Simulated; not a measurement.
Given this structure, the geometry relaxed at fixed volume with the program, DFT HSE06, scalar-relativistic, plane waves, PAW, written in its standard cell:

```cif
data_structure
_symmetry_space_group_name_H-M 'P 1'
_symmetry_Int_Tables_number 1
_cell_length_a 3.7722
_cell_length_b 3.7722
_cell_length_c 12.1997
_cell_angle_alpha 90.000
_cell_angle_beta 90.000
_cell_angle_gamma 120.000
_cell_volume 150.33
loop_
_atom_site_label
_atom_site_type_symbol
_atom_site_fract_x
_atom_site_fract_y
_atom_site_fract_z
_atom_site_occupancy
La1 La 0.00000 0.00000 0.00000 1
La2 La 0.00000 0.00000 0.50000 1
La3 La 0.33333 0.66667 0.25000 1
La4 La 0.66667 0.33333 0.75000 1
```

**What does the kinematic electron diffraction pattern along [101] look like at 100 kV (B = 0.8 Å²)?**

The spots form a centred rectangular net whose two shortest vectors correspond to d = 3.27 Å and 3.16 Å, 61.1° apart. They are 0 1 0 and 1 0 -1. The pattern has symmetry 2mm. A glide plane extinguishes reflections such as 1 -2 -1, 1 1 -1; reflections such as 3 -3 -3, 3 0 -3 are allowed by the space group but vanish because the atoms sit on special positions; reflections such as 2 -1 -2 are allowed by the space group alone, but for these atoms absent or too weak to see.

Strongest reflections with d > 1.00 Å, one of each family (|F|² from tabulated Gaussian fits of the electron scattering factors, times a small damping for the curvature of the Ewald sphere):

```json
{"hkl": "1 0 -1", "d (Å)": "3.156", "I (strongest = 100)": "100"}
{"hkl": "2 0 -2", "d (Å)": "1.578", "I (strongest = 100)": "71"}
{"hkl": "0 3 0", "d (Å)": "1.089", "I (strongest = 100)": "42"}
{"hkl": "0 1 0", "d (Å)": "3.267", "I (strongest = 100)": "35"}
{"hkl": "2 1 -2", "d (Å)": "1.210", "I (strongest = 100)": "33"}
{"hkl": "1 2 -1", "d (Å)": "1.228", "I (strongest = 100)": "12"}
```

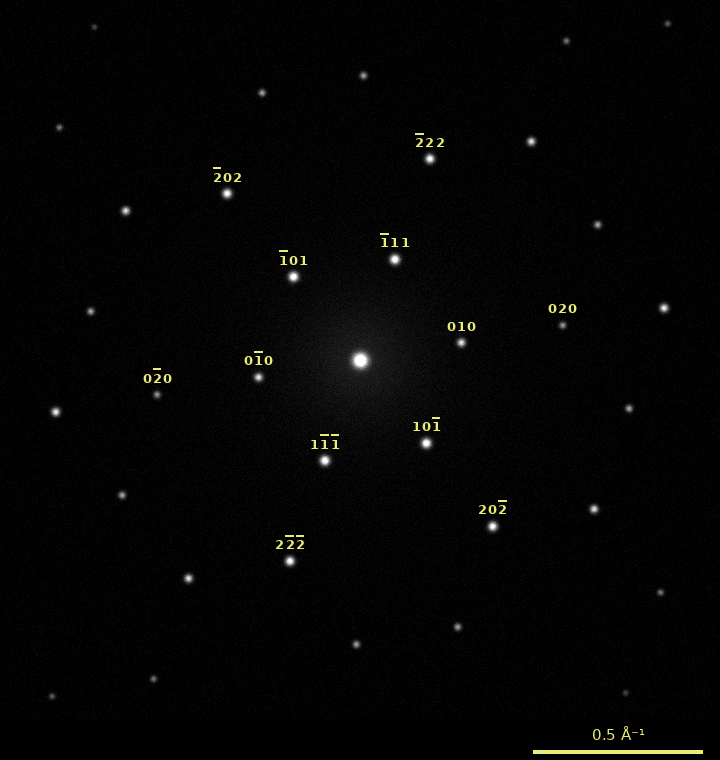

Calculated pattern, seen from the source side with [101] pointing towards the source.

Time and hardware: the HSE06 fixed-volume relaxation behind this (4 atoms in its input) took 2 min of wall time on 4 threads (processor not recorded). The program was a development build.
